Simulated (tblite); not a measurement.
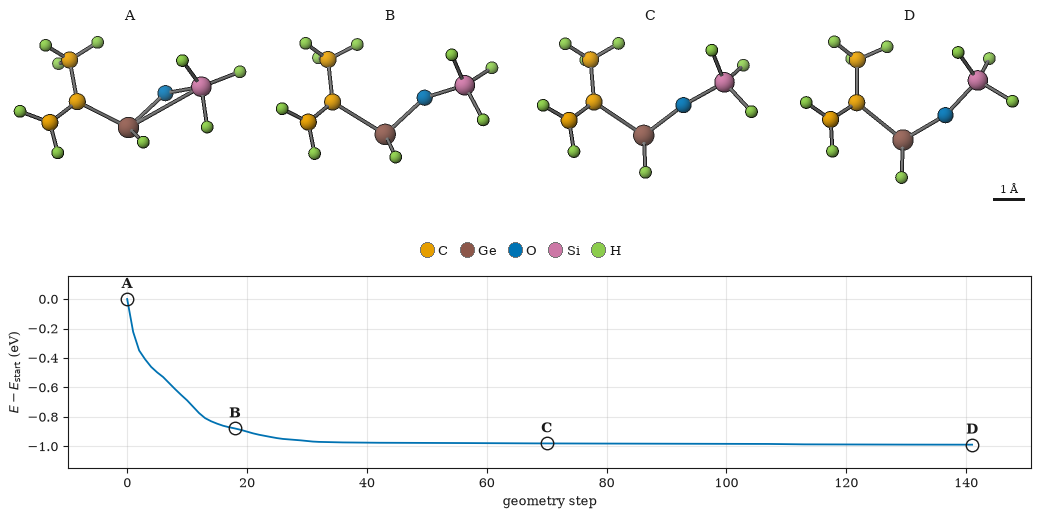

Frames of a relaxation of C₃H₉GeOSi (multiplicity 2), marked on the history of the run. A ball-and-stick model, seen at a tilt.

Theory: tblite 0.8.0, GFN2-xTB geometry optimisation, gas phase. 

Question: What happens along the run?

Answer: After 141 geometry steps the energy has fallen by 0.988 eV. An H atom moves most after the best rigid fit: 1.55 Å. Largest moves by element: H 1.55 Å, O 1.25 Å, Ge 0.59 Å, Si 0.29 Å, C 0.26 Å. Among the contacts that change: Ge–Si 2.809 → 3.349 Å, C–Ge 1.924 → 2.070 Å, O–Si 1.724 → 1.612 Å, Ge–H 1.564 → 1.630 Å. Among the angles between lasting bonds that change: Ge–O–Si 106.1° → 160.9°, O–Ge–H 108.5° → 95.7°, C–Ge–O 112.4° → 99.9°. Among other motions, groups turn about Ge–O by about 160°, O–Si by about 155°, C–Ge by about 45°. From step 0 to 18: an H atom moves most (0.63 Å), energy −0.879 eV. From step 18 to 70: an H atom moves most (0.75 Å), energy −0.101 eV. From step 70 to 141: an H atom moves most (0.50 Å), energy −0.008 eV.

| step | E − E(0), eV |
| --- | --- |
| 0 | 0.0000 |
| 1 | -0.2231 |
| 2 | -0.3492 |
| 3 | -0.4094 |
| 4 | -0.4605 |
| 5 | -0.4976 |
| 6 | -0.5294 |
| 7 | -0.5704 |
| 8 | -0.6116 |
| 9 | -0.6505 |
| 10 | -0.6876 |
| 17 | -0.8702 |
| 24 | -0.9366 |
| 31 | -0.9675 |
| 38 | -0.9742 |
| 44 | -0.9759 |
| 51 | -0.9767 |
| 58 | -0.9779 |
| 65 | -0.9793 |
| 72 | -0.9803 |
| 79 | -0.9809 |
| 86 | -0.9814 |
| 93 | -0.9816 |
| 100 | -0.9821 |
| 107 | -0.9836 |
| 113 | -0.9864 |
| 120 | -0.9875 |
| 127 | -0.9879 |
| 134 | -0.9883 |
| 141 | -0.9885 |

Time and hardware: the GFN2-xTB geometry optimisation behind this (15 atoms in its input) took 1.4 s on one thread of Arm Neoverse N1, with a peak memory of 0.18 GiB. The host was shared, so the time is rough.
